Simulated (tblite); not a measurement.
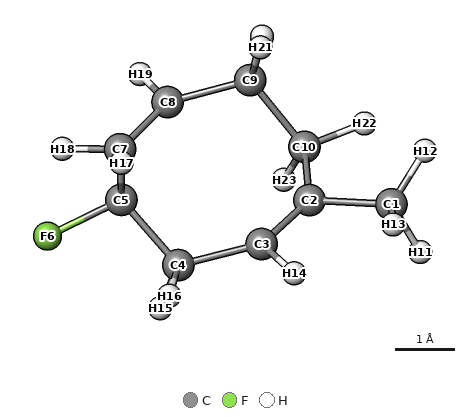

*The input geometry (ball-and-stick view, seen at a tilt; atoms are numbered from 1 in the order of the input).*

Run report: C9H13F, geometry relaxation (part 1 of 2)

The run: geometry relaxation of C9H13F. Method and program: GFN2-xTB geometry optimisation, gas phase (tblite 0.8.0).

It belongs to a series of runs on one base structure; here: constitutional isomer.

## Input file
```
{"job": {"kind": "relax", "xc": "GFN2-xTB", "basis": "xTB"}, "charge": 0, "multiplicity": 1}
C      2.676800    -0.170000     0.329900
C      1.251400    -0.039500    -0.108000
C      0.671200    -1.226300    -0.241400
C     -0.639700    -1.773000    -0.629900
C     -1.828500    -1.243000     0.086500
F     -2.927600    -1.928100    -0.473400
C     -2.130800     0.187300    -0.100100
C     -1.563200     1.371400     0.108400
C     -0.249100     1.771100     0.651000
C      0.881200     1.382400    -0.245300
H      3.283900    -0.178500    -0.614100
H      3.029700     0.643800     0.965800
H      2.861700    -1.163600     0.808100
H      1.384900    -2.015300    -0.008700
H     -0.847200    -1.778400    -1.708800
H     -0.600400    -2.876900    -0.341100
H     -1.889300    -1.496500     1.175800
H     -3.136900     0.344500    -0.528300
H     -2.197100     2.219600    -0.183800
H     -0.276400     2.900800     0.649300
H     -0.123400     1.499600     1.711100
H      1.781000     2.006800     0.006300
H      0.582900     1.588800    -1.299200
```

The first line tells a small driver script what to run in tblite; the rest is the geometry in Å.

Machine: 1 CPU thread, shared host.

Launch command:
```bash
OMP_NUM_THREADS=1 python <driver script> task.json out
```

## Log
```
step      E/eV     max force
  0    -831.42078    2.279
  1    -831.66398    0.966
  2    -831.71412    0.828
  3    -831.76608    0.571
  4    -831.84289    0.496
  5    -831.87792    0.544
  6    -831.91805    0.539
  7    -831.95212    0.540
  8    -831.99353    0.464
  9    -832.03916    0.485
 10    -832.08388    0.490
 11    -832.12449    0.505
 12    -832.16790    0.495
 13    -832.21144    0.433
 14    -832.24919    0.380
 15    -832.27874    0.330
 16    -832.30223    0.376
 17    -832.32257    0.358
 18    -832.34222    0.310
 19    -832.36106    0.321
 20    -832.37873    0.257
 21    -832.39510    0.273
 22    -832.40911    0.276
 23    -832.42070    0.258
 24    -832.43092    0.207
 25    -832.44016    0.220
 26    -832.44849    0.191
 27    -832.45564    0.216
 28    -832.46132    0.190
 29    -832.46565    0.150
 30    -832.46895    0.127
 31    -832.47155    0.115
 32    -832.47370    0.103
 33    -832.47560    0.138
 34    -832.47761    0.132
 35    -832.48020    0.088
 36    -832.48168    0.104
 37    -832.48334    0.095
 38    -832.48464    0.081
 39    -832.48590    0.072
 40    -832.48702    0.071
 41    -832.48816    0.083
 42    -832.48940    0.089
 43    -832.49091    0.089
 44    -832.49264    0.113
 45    -832.49440    0.122
 46    -832.49612    0.118
 47    -832.49799    0.109
 48    -832.50007    0.104
 49    -832.50196    0.095
 50    -832.50337    0.081
 51    -832.50446    0.084
 52    -832.50559    0.081
 53    -832.50688    0.076
 54    -832.50806    0.081
 55    -832.50895    0.072
 56    -832.50971    0.055
 57    -832.51049    0.055
 58    -832.51116    0.065
 59    -832.51165    0.059
 60    -832.51204    0.046
 61    -832.51248    0.051
 62    -832.51299    0.056
 63    -832.51345    0.055
 64    -832.51380    0.042
 65    -832.51409    0.036
 66    -832.51445    0.038
 67    -832.51476    0.041
 68    -832.51502    0.035
 69    -832.51518    0.035
 70    -832.51530    0.031
 71    -832.51541    0.023
 72    -832.51549    0.016
 73    -832.51554    0.014
 74    -832.51557    0.018
 75    -832.51561    0.017
 76    -832.51565    0.012
 77    -832.51569    0.013
 78    -832.51572    0.013
 79    -832.51574    0.013
 80    -832.51577    0.010
 81    -832.51579    0.010
```

## Trajectory as extended XYZ (Å, eV, eV/Å), 21 of the 82 frames kept, from step=0 to step=81
```
23
Properties=species:S:1:pos:R:3:forces:R:3 step=0 energy=-831.42078
C     2.6768   -0.1700    0.3299    1.3520  -0.8080  -0.5520
C     1.2514   -0.0395   -0.1080    0.6910  -0.7400   0.6250
C     0.6712   -1.2263   -0.2414    0.6070   0.0620   0.0610
C    -0.6397   -1.7730   -0.6299    0.2370  -2.0700   0.0270
C    -1.8285   -1.2430    0.0865   -1.2560   0.1250   0.6650
F    -2.9276   -1.9281   -0.4734    0.1100  -0.0140   0.2990
C    -2.1308    0.1873   -0.1001   -1.1630   1.5440  -0.5870
C    -1.5632    1.3714    0.1084   -0.8380  -0.2640  -0.1070
C    -0.2491    1.7711    0.6510   -0.5030   2.0770   0.7920
C     0.8812    1.3824   -0.2453    0.4980   0.4230  -0.9690
H     3.2839   -0.1785   -0.6141   -0.1440   0.1930   0.8030
H     3.0297    0.6438    0.9658   -0.0780  -0.2760  -0.0570
H     2.8617   -1.1636    0.8081    0.0580   1.0020  -0.1370
H     1.3849   -2.0153   -0.0087   -0.3760  -0.1790  -0.1310
H    -0.8472   -1.7784   -1.7088    0.1600   0.3780   0.0990
H    -0.6004   -2.8769   -0.3411   -0.0790   0.9990  -0.4760
H    -1.8893   -1.4965    1.1758    0.3620   0.0140  -0.5130
H    -3.1369    0.3445   -0.5283    0.3660  -0.5910   0.1300
H    -2.1971    2.2196   -0.1838    0.3380  -0.3130   0.1250
H    -0.2764    2.9008    0.6493    0.1250  -0.7980   0.1850
H    -0.1234    1.4996    1.7111    0.1440  -0.3590  -0.3970
H     1.7810    2.0068    0.0063   -0.7960  -0.4440  -0.4050
H     0.5829    1.5888   -1.2992    0.1850   0.0360   0.5180
23
Properties=species:S:1:pos:R:3:forces:R:3 step=4 energy=-831.84289
C     2.7424   -0.1840    0.3161   -0.2210   0.0030  -0.0600
C     1.2956   -0.0686   -0.0691   -0.1760   0.2090  -0.1750
C     0.6937   -1.2393   -0.2378   -0.1000  -0.3580   0.1920
C    -0.6468   -1.7991   -0.6169    0.1620   0.1780  -0.0110
C    -1.8730   -1.2217    0.0874    0.2000   0.0240   0.0950
F    -2.9470   -1.9369   -0.4403   -0.1050   0.0300   0.1600
C    -2.1841    0.2312   -0.1221   -0.3190  -0.3260  -0.0810
C    -1.5964    1.3889    0.1247   -0.2010   0.1590  -0.0940
C    -0.2707    1.8206    0.6601   -0.0530  -0.1570  -0.0220
C     0.8687    1.3681   -0.2537    0.0110  -0.1540  -0.0970
H     3.3250   -0.1599   -0.5934    0.3910   0.0670  -0.1180
H     3.0359    0.6188    0.9642    0.2590   0.3390   0.2530
H     2.8964   -1.1207    0.8216    0.3770  -0.2650   0.1600
H     1.3651   -2.0612   -0.0169   -0.0340  -0.1710  -0.0620
H    -0.8266   -1.7413   -1.6945    0.0870   0.2100  -0.0490
H    -0.6090   -2.8692   -0.3678   -0.1630   0.1900  -0.0940
H    -1.8571   -1.4923    1.1551    0.0580   0.1640   0.0130
H    -3.1768    0.3011   -0.5535   -0.0200   0.0410  -0.0720
H    -2.1922    2.2305   -0.1860   -0.1590   0.2740  -0.0390
H    -0.2689    2.9164    0.6762    0.0290  -0.1520   0.1270
H    -0.1067    1.4640    1.6781    0.0200  -0.1190   0.0110
H     1.7370    1.9893   -0.0333    0.0440   0.0610  -0.0110
H     0.5908    1.5922   -1.2881   -0.0870  -0.2480  -0.0300
23
Properties=species:S:1:pos:R:3:forces:R:3 step=8 energy=-831.99353
C     2.7844   -0.1786    0.3187    0.2420   0.0340   0.1400
C     1.3141   -0.0986   -0.0689    0.4090  -0.0970   0.1280
C     0.7086   -1.2811   -0.1921    0.0820   0.1790  -0.0850
C    -0.6459   -1.7636   -0.6166   -0.1240   0.1200  -0.0610
C    -1.8769   -1.1948    0.0918   -0.0920   0.1570   0.0490
F    -2.9728   -1.9389   -0.3677    0.2430  -0.0130   0.0990
C    -2.2543    0.2430   -0.1421    0.2690   0.3750   0.0460
C    -1.6689    1.4145    0.1134    0.1290  -0.1290  -0.1200
C    -0.3051    1.7958    0.6509   -0.0110  -0.2480  -0.0590
C     0.8458    1.3319   -0.2658    0.0040  -0.0900  -0.0180
H     3.4294   -0.1289   -0.5765   -0.3180   0.0120   0.3360
H     3.0829    0.6387    0.9879   -0.1660  -0.1410  -0.2260
H     3.0065   -1.1145    0.8483   -0.0510   0.2420  -0.2740
H     1.3499   -2.1432   -0.0310    0.0670   0.1540   0.1190
H    -0.7853   -1.6535   -1.6940    0.0330   0.2030  -0.1100
H    -0.6577   -2.8378   -0.4111   -0.1460  -0.0040  -0.0800
H    -1.8137   -1.4474    1.1568    0.0310   0.2070   0.1850
H    -3.2374    0.2753   -0.6006    0.0440   0.1250   0.0260
H    -2.2278    2.2954   -0.1956   -0.0490  -0.1840   0.0530
H    -0.2588    2.8959    0.7268   -0.0750  -0.3990  -0.0660
H    -0.0964    1.4021    1.6494   -0.2810  -0.1380   0.0040
H     1.7054    1.9826   -0.0704   -0.0810  -0.0920   0.0550
H     0.5693    1.5327   -1.3016   -0.1570  -0.2710  -0.1430
23
Properties=species:S:1:pos:R:3:forces:R:3 step=12 energy=-832.16790
C     2.8441   -0.1638    0.3491   -0.1610  -0.0230  -0.1450
C     1.3870   -0.1389   -0.0535   -0.3210   0.1550   0.0570
C     0.7398   -1.2978   -0.1645   -0.0550  -0.2020  -0.1820
C    -0.6489   -1.6882   -0.6312    0.1790   0.0460   0.0590
C    -1.8710   -1.1261    0.1199    0.1790  -0.0330  -0.0300
F    -2.9407   -1.9394   -0.2609    0.0520   0.0140   0.0650
C    -2.2983    0.2820   -0.1669   -0.1280  -0.2760  -0.1160
C    -1.7043    1.4377    0.0696    0.1070  -0.0490   0.0680
C    -0.3344    1.6936    0.6264    0.1130   0.1280   0.0840
C     0.8316    1.2567   -0.2939   -0.0250  -0.1410   0.0820
H     3.4868   -0.0864   -0.5160    0.0630   0.1310  -0.4730
H     3.1050    0.6653    0.9905   -0.0950   0.1530   0.2810
H     3.1235   -1.0895    0.8294   -0.1100  -0.2190   0.2490
H     1.3491   -2.1846   -0.0109   -0.0360   0.0760   0.1650
H    -0.7370   -1.4980   -1.7126   -0.1150   0.1460   0.2630
H    -0.7516   -2.7752   -0.4874    0.1530   0.2130  -0.1600
H    -1.7600   -1.3264    1.2016    0.0980   0.2430  -0.1290
H    -3.2746    0.2949   -0.6366   -0.0320   0.0450   0.0530
H    -2.2772    2.3242   -0.1933    0.2420  -0.0760  -0.0080
H    -0.2635    2.7703    0.7615    0.1150   0.2300  -0.0730
H    -0.1709    1.2835    1.6261   -0.2290  -0.3790  -0.0840
H     1.6532    1.9557   -0.0978   -0.1270  -0.0590  -0.2400
H     0.5073    1.3774   -1.3384    0.1310  -0.1250   0.2160
23
Properties=species:S:1:pos:R:3:forces:R:3 step=16 energy=-832.30223
C     2.8863   -0.1508    0.3564   -0.1000   0.0180   0.0530
C     1.4158   -0.1749   -0.0197    0.0620  -0.0420  -0.0530
C     0.7704   -1.3291   -0.1636   -0.0060   0.0550   0.2810
C    -0.6302   -1.6110   -0.6367   -0.0290  -0.0200  -0.0770
C    -1.8442   -1.0679    0.1365   -0.0290  -0.0510   0.0180
F    -2.8935   -1.9424   -0.1430    0.0520  -0.0790   0.0860
C    -2.3416    0.2957   -0.2077    0.1170   0.0640   0.0150
C    -1.7208    1.4353    0.0393   -0.0640   0.0340  -0.0720
C    -0.3538    1.6224    0.6227   -0.1180  -0.0280  -0.0070
C     0.8045    1.1719   -0.2973    0.0010   0.1590  -0.0230
H     3.5250   -0.0200   -0.5306   -0.3320  -0.0060   0.1770
H     3.0931    0.6884    1.0290   -0.0600  -0.2030  -0.0890
H     3.1974   -1.0784    0.8471   -0.1420   0.1840  -0.1140
H     1.3435   -2.2197    0.0453   -0.0040  -0.1650   0.0340
H    -0.7182   -1.3130   -1.6834   -0.0620   0.1370  -0.0860
H    -0.7968   -2.6883   -0.5956    0.2240  -0.1340  -0.1130
H    -1.6817   -1.1619    1.2201    0.1000   0.0360   0.0210
H    -3.3240    0.3143   -0.6609    0.0370  -0.0950   0.0410
H    -2.2657    2.3371   -0.1963    0.1190   0.1520  -0.1220
H    -0.2393    2.6970    0.7873    0.0860  -0.1310   0.2190
H    -0.2868    1.0949    1.5792    0.0590   0.0590  -0.0320
H     1.5843    1.9198   -0.1818    0.1900   0.0770  -0.1150
H     0.4714    1.2074   -1.3363   -0.1010  -0.0210  -0.0450
23
Properties=species:S:1:pos:R:3:forces:R:3 step=20 energy=-832.37873
C     2.8671   -0.1410    0.3675   -0.0480  -0.0050   0.0710
C     1.4166   -0.1877   -0.0088   -0.1670   0.0530   0.1230
C     0.7736   -1.3457   -0.1152   -0.1100  -0.0230  -0.1980
C    -0.6170   -1.5784   -0.6534   -0.0080  -0.0260   0.0190
C    -1.8225   -1.0514    0.1502    0.0490   0.0440   0.0360
F    -2.8528   -1.9616   -0.0564    0.0000   0.0130   0.1370
C    -2.3443    0.3012   -0.2289   -0.0340   0.0230   0.0380
C    -1.7287    1.4459    0.0090    0.1420   0.0780  -0.0040
C    -0.3691    1.5827    0.6207    0.2240   0.0120  -0.0380
C     0.7953    1.1538   -0.3097    0.0020  -0.1320  -0.1180
H     3.4683    0.0178   -0.5243    0.0510   0.0260  -0.0990
H     3.0689    0.6744    1.0490   -0.0040   0.2110   0.1470
H     3.1951   -1.0561    0.8406    0.0150  -0.2430   0.0090
H     1.3310   -2.2579    0.0908   -0.1570   0.1890   0.0540
H    -0.7220   -1.1851   -1.6732    0.1870  -0.0370   0.0820
H    -0.7591   -2.6616   -0.6894   -0.0340   0.0340  -0.1360
H    -1.6150   -1.0654    1.2301    0.0570  -0.1450   0.0150
H    -3.3354    0.3027   -0.6604    0.0390  -0.0970  -0.0520
H    -2.2237    2.3752   -0.2333   -0.0180  -0.0260  -0.1450
H    -0.2065    2.6340    0.8560   -0.0690   0.0000   0.1910
H    -0.3390    1.0019    1.5466    0.1280   0.0160  -0.0110
H     1.5835    1.9130   -0.2597   -0.1510  -0.1010  -0.0400
H     0.4308    1.1164   -1.3378   -0.0940   0.1350  -0.0800
23
Properties=species:S:1:pos:R:3:forces:R:3 step=24 energy=-832.43092
C     2.8512   -0.1351    0.3922   -0.0060   0.0030  -0.0090
C     1.3983   -0.1930    0.0147    0.0740   0.0220  -0.1560
C     0.7588   -1.3493   -0.1114    0.0510   0.0690   0.0560
C    -0.6167   -1.5616   -0.6670   -0.0240   0.0570  -0.0520
C    -1.8039   -1.0367    0.1684    0.0130  -0.0550   0.0320
F    -2.8273   -1.9671    0.0305   -0.0410   0.1010   0.0550
C    -2.3416    0.3124   -0.2291    0.0930  -0.0870   0.0660
C    -1.7138    1.4603   -0.0135   -0.0620  -0.1240   0.0440
C    -0.3546    1.5638    0.6177   -0.1630   0.0280   0.0670
C     0.7809    1.1307   -0.3399   -0.0970   0.1200   0.0390
H     3.4298    0.0455   -0.5202   -0.0080   0.0020   0.1560
H     3.0496    0.6885    1.0812   -0.0300  -0.1520  -0.0280
H     3.1917   -1.0729    0.8309   -0.0400   0.1190  -0.0150
H     1.2931   -2.2555    0.1343    0.0000  -0.0450   0.0910
H    -0.6862   -1.1084   -1.6587    0.0180   0.0090  -0.0930
H    -0.7461   -2.6409   -0.7780   -0.1910   0.0780  -0.0200
H    -1.5562   -1.0369    1.2399    0.0710  -0.0670   0.0070
H    -3.3298    0.2749   -0.6714    0.1300   0.0530  -0.0250
H    -2.1937    2.3924   -0.2900    0.0770  -0.1270  -0.0560
H    -0.1945    2.5928    0.9405    0.0350   0.0370  -0.0720
H    -0.3374    0.9451    1.5192    0.0940  -0.0780  -0.0480
H     1.5604    1.8916   -0.3225    0.0220   0.0350  -0.0500
H     0.3833    1.0863   -1.3577   -0.0140   0.0010   0.0100
23
Properties=species:S:1:pos:R:3:forces:R:3 step=28 energy=-832.46132
C     2.8351   -0.1308    0.4030   -0.0320   0.0170  -0.0430
C     1.3918   -0.1864   -0.0005   -0.0440  -0.0220   0.0150
C     0.7528   -1.3449   -0.1072   -0.0490  -0.0530  -0.0060
C    -0.6186   -1.5426   -0.6842   -0.0210  -0.0170  -0.0100
C    -1.7873   -1.0381    0.1869   -0.0170   0.0060   0.0150
F    -2.8246   -1.9528    0.0912   -0.0200  -0.0920  -0.0130
C    -2.3264    0.2990   -0.2162   -0.0340   0.0440  -0.0070
C    -1.7084    1.4493   -0.0107    0.0590   0.0510   0.0720
C    -0.3604    1.5569    0.6276    0.1790  -0.0550  -0.0310
C     0.7606    1.1354   -0.3551    0.1240  -0.0430  -0.0530
H     3.4182    0.0641   -0.4953    0.1340   0.0520  -0.0390
H     3.0317    0.6757    1.1040   -0.0530   0.0110   0.0830
H     3.1799   -1.0696    0.8265   -0.0580  -0.0170   0.0400
H     1.2673   -2.2524    0.1793   -0.0010   0.0170   0.0170
H    -0.6616   -1.0652   -1.6671   -0.1090   0.0640   0.0020
H    -0.7829   -2.6103   -0.8330   -0.0150  -0.0400   0.0060
H    -1.5050   -1.0414    1.2487    0.0840  -0.0260   0.0190
H    -3.2973    0.2679   -0.6863   -0.0120  -0.0350  -0.0620
H    -2.1646    2.3721   -0.3379   -0.0250  -0.0070  -0.0210
H    -0.1862    2.5773    0.9717   -0.0330  -0.0100  -0.0610
H    -0.3149    0.8990    1.4975    0.0000   0.0120   0.0620
H     1.5458    1.8892   -0.3661   -0.0050   0.1150  -0.0010
H     0.3504    1.0757   -1.3667   -0.0490   0.0280   0.0150
23
Properties=species:S:1:pos:R:3:forces:R:3 step=32 energy=-832.47370
C     2.8240   -0.1283    0.4007    0.0430  -0.0170   0.0500
C     1.3836   -0.1846   -0.0126    0.0730   0.0170  -0.0700
C     0.7409   -1.3438   -0.1102    0.0240   0.0510  -0.0470
C    -0.6282   -1.5455   -0.6924   -0.0140  -0.0100  -0.0110
C    -1.7865   -1.0464    0.1952   -0.0130  -0.0290   0.0170
F    -2.8290   -1.9601    0.1013    0.0530   0.0090   0.0280
C    -2.3175    0.2960   -0.2050    0.0030  -0.0420   0.0190
C    -1.6945    1.4448    0.0017   -0.0080  -0.0590  -0.0830
C    -0.3396    1.5558    0.6308   -0.0930   0.0160   0.0200
C     0.7705    1.1440   -0.3667   -0.0530   0.0270   0.0020
H     3.4299    0.0749   -0.4864    0.0000   0.0130   0.1020
H     3.0096    0.6659    1.1226   -0.0620  -0.0030  -0.0180
H     3.1518   -1.0713    0.8299    0.0080  -0.0190  -0.0160
H     1.2568   -2.2440    0.1979   -0.0370   0.0060  -0.0190
H    -0.6791   -1.0556   -1.6710   -0.0850   0.0000   0.0580
H    -0.7955   -2.6139   -0.8438    0.0280   0.0140  -0.0160
H    -1.4774   -1.0650    1.2512   -0.0300   0.0070  -0.0260
H    -3.2776    0.2596   -0.6996    0.0090   0.0120   0.0040
H    -2.1511    2.3568   -0.3576    0.0430   0.0160   0.0590
H    -0.1860    2.5819    0.9663    0.0540  -0.0160  -0.0140
H    -0.2918    0.9002    1.5045    0.0400   0.0590   0.0000
H     1.5471    1.9106   -0.3787   -0.0060  -0.0600  -0.0180
H     0.3347    1.0951   -1.3679    0.0230   0.0080  -0.0210
23
Properties=species:S:1:pos:R:3:forces:R:3 step=36 energy=-832.48168
C     2.8215   -0.1297    0.4080   -0.0640   0.0070  -0.0080
C     1.3885   -0.1807   -0.0327   -0.0570   0.0100   0.0140
C     0.7384   -1.3361   -0.1229   -0.0270  -0.0400  -0.0450
C    -0.6347   -1.5461   -0.6967    0.0200   0.0090  -0.0220
C    -1.7852   -1.0557    0.2031    0.0030  -0.0110   0.0190
F    -2.8248   -1.9700    0.1147    0.0040  -0.0130   0.0360
C    -2.3146    0.2866   -0.1982    0.0030  -0.0090  -0.0310
C    -1.6867    1.4339   -0.0043    0.0120   0.0340   0.0980
C    -0.3367    1.5551    0.6317    0.0790   0.0080  -0.0260
C     0.7690    1.1495   -0.3753    0.0360  -0.0310  -0.0400
H     3.4435    0.0867   -0.4619    0.0410   0.0070   0.0410
H     2.9820    0.6627    1.1359   -0.0130  -0.0170   0.0460
H     3.1379   -1.0795    0.8309    0.0230   0.0240   0.0070
H     1.2428   -2.2366    0.2042   -0.0050   0.0120  -0.0530
H    -0.7118   -1.0439   -1.6658   -0.0060  -0.0220  -0.0040
H    -0.7961   -2.6158   -0.8552    0.0410   0.0670  -0.0070
H    -1.4643   -1.0750    1.2537   -0.0440   0.0180   0.0290
H    -3.2664    0.2559   -0.7079   -0.0260  -0.0240   0.0220
H    -2.1353    2.3519   -0.3575   -0.0070  -0.0150  -0.0020
H    -0.1754    2.5829    0.9593   -0.0200  -0.0080  -0.0240
H    -0.2718    0.9099    1.5123   -0.0080   0.0220  -0.0420
H     1.5474    1.9139   -0.3903   -0.0070  -0.0280  -0.0050
H     0.3281    1.1069   -1.3749    0.0230   0.0020  -0.0040
```

Cost: the GFN2-xTB geometry optimisation behind this (23 atoms in its input) took 1.2 s (wall time) on one thread of Arm Neoverse N1, with a peak memory of 0.18 GiB. The machine was shared, so the time is rough.
